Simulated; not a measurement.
# Structure of ZrPbO₃

ZrPbO₃, orthorhombic, space group Ima2 (No. 46); a = 8.180 Å, b = 5.882 Å and c = 5.906 Å. The picture shows the structure after relaxing cell and atoms with PBEsol.

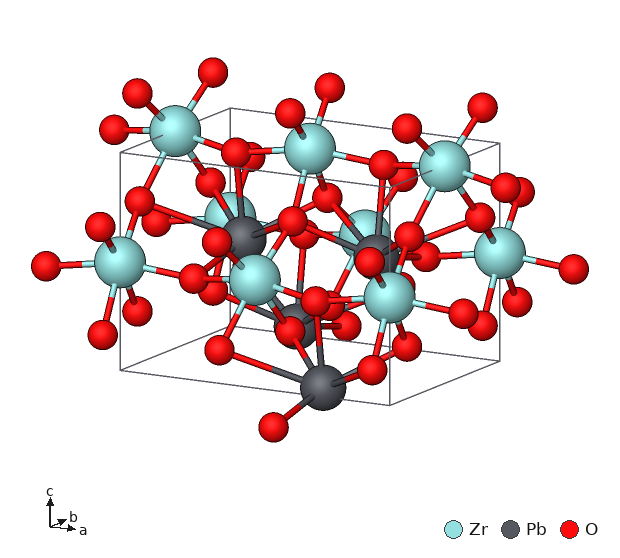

The frame is the conventional cell. Atoms beyond the cell are drawn where they complete the neighbours of those inside.

## Questions

1. By how many O atoms is Zr surrounded, and in which shape?
2. How many O atoms surround each Pb, and how far away?
3. And seen from O: to which atoms is it bound?

## Answers

1. Six O, at the corners of a distorted octahedron, four at 2.03–2.09 Å and two at 2.18 Å.
2. Six O, 2.45–2.93 Å away.
3. To two Pb and two Zr.

Measured cost: 2.1 min on 8 threads of Arm Neoverse V2, shared host (cell relaxation, PBEsol, ZrPbO3, 10 atoms, k-mesh 8×8×8, cutoff 420 eV).
